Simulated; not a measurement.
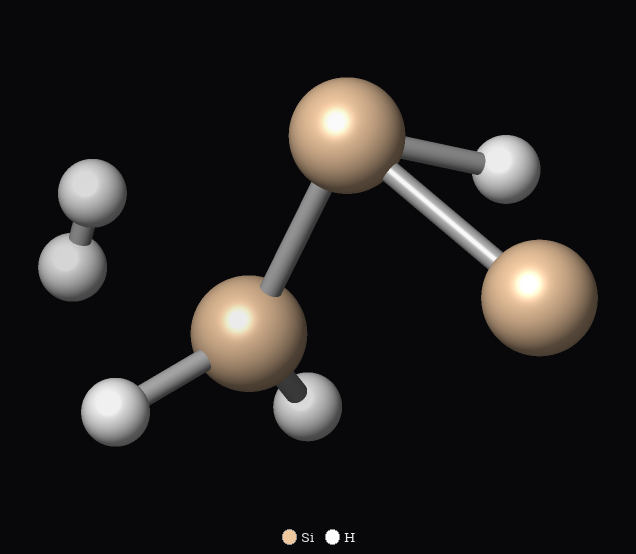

State: charge +1, singlet. Computed geometry: PBE0-D4/def2-TZVP optimisation. No frequency run is at hand to confirm it as a minimum. Method: RKS PBE0-D4/def2-TZVPP.

Computed properties:

The species is Si3H5(+).
- HOMO energy (Kohn–Sham orbital): −11.54 eV
- LUMO energy (Kohn–Sham orbital): −8.45 eV
- HOMO–LUMO gap: 3.09 eV
- dispersion correction: −17.4 kJ/mol

Cost: the PBE0-D4/def2-TZVPP run behind this (8 atoms in its input) took 3.6 s (wall time) on 2 threads of Arm Neoverse V1. The host was shared, so the time is rough. The program was a development build.
